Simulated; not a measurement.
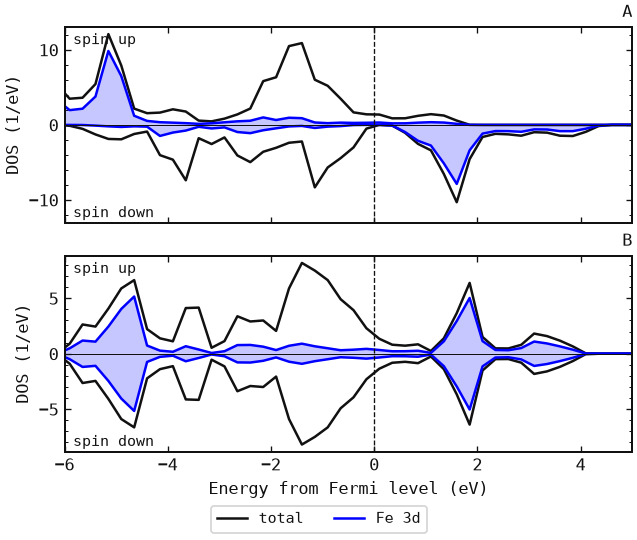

Spin-resolved densities of states of BaFeO$_{3}$, space group Pm-3m, 10 atoms in the cell, a structure borrowed from another compound, in two magnetic states on the same cell (spin down negative; each from its own Fermi level). DFT with r2SCAN, PAW plane waves, spin-polarised, 4×4×6 k mesh, 500 eV cutoff, Fermi-Dirac smearing of 0.1 eV.

Q: Which panel is which state: ferromagnetic and antiferromagnetic?

A: A is ferromagnetic (net moment 8.1 μB, local moments 8.4 μB in all, metal); B is antiferromagnetic (net moment 0.0 μB, local moments 7.8 μB in all, metal). Unequal spin channels mark a net moment; equal ones mean that moments cancel or are absent.

Q: Which of these states is lowest in energy?

A: The ferromagnetic one; the antiferromagnetic state lies 30 meV an atom higher. Other orders weren't compared here.

The structure was built from a prototype or by substitution, so it need not be a known phase.

Of two timed runs behind this (inputs of 10 atoms), the shorter needed 88 s of wall time and the longer 90 s, on 2 threads (processor not recorded). The program was a development build.
